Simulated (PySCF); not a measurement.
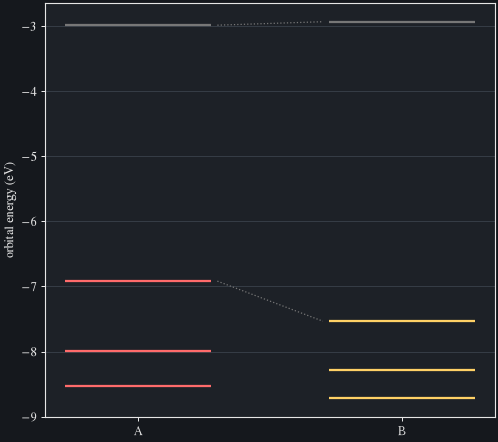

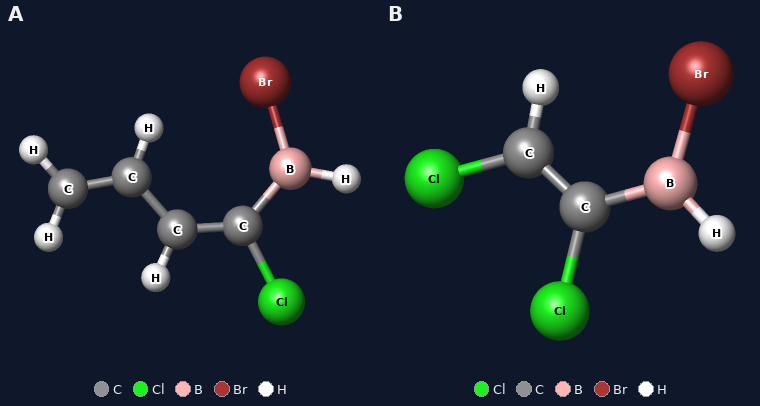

Related molecules: A is C₄H₅BBrCl, SMILES C=C/C=C(/Cl)BBr; B is C₂H₂BBrCl₂, SMILES Cl/C=C(\Cl)BBr. Frontier orbital energies, B3LYP/def2-SVPD with PySCF 2.14.0, at a GFN2-xTB geometry (no frequency check); drawn are at most three filled levels and, in grey, the LUMO with any level within 0.03 eV of it; dotted lines join the HOMOs and the LUMOs.

What does the change do to the frontier levels?

Answer. From A to B the HOMO falls by 0.62 eV and the LUMO rises by 0.05 eV, so the separation goes from 3.93 to 4.60 eV.

Caveats, for all or some of the runs: one conformer of a flexible molecule; spin-orbit coupling is left out, and with Br it can shift these levels and split any degenerate set; the tight-binding geometry is rougher than a DFT one and adds to the error.

Of two timed runs behind this (TDDFT B3LYP/def2-SVPD; inputs of 8 to 12 atoms), the shorter needed 45 s of wall time and the longer 79 s, on one thread of Arm Neoverse N1. The hosts were shared with other jobs, which can slow a run.
